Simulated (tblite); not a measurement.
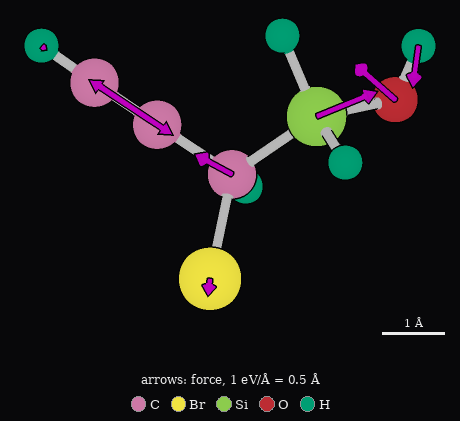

Starting geometry of C3H5BrOSi with the computed forces as purple arrows. The picture is a ball-and-stick view, seen face on.

All numbers below come from GFN2-xTB geometry optimisation, gas phase (tblite). 

Is this structure relaxed? If not, where do the atoms go?

It isn't relaxed: the largest force vector, on a C atom, is 3.12 eV/Å. The final displacements have little in common with the starting forces (cosine between the two patterns 0.14). Over 111 geometry steps the energy falls by 0.511 eV. An H atom moves most after the best rigid fit: 1.19 Å. Largest moves by element: H 1.19 Å, O 0.96 Å, Br 0.74 Å, C 0.42 Å, Si 0.15 Å. Among the contacts that change: O–Si 1.739 → 1.620 Å, Br–C 1.929 → 1.992 Å, C–Si 1.870 → 1.912 Å, H–O 0.992 → 0.952 Å. Bond angles that change, for instance: Si–O–H 104.1° → 122.7°, Br–C–Si 112.7° → 105.2°, C–Si–O 109.0° → 102.2°. Among other motions, groups turn about C–Si by about 60°, O–Si by about 25°. Cost: 1.1 s on 1 thread of Arm Neoverse N1 (shared host).
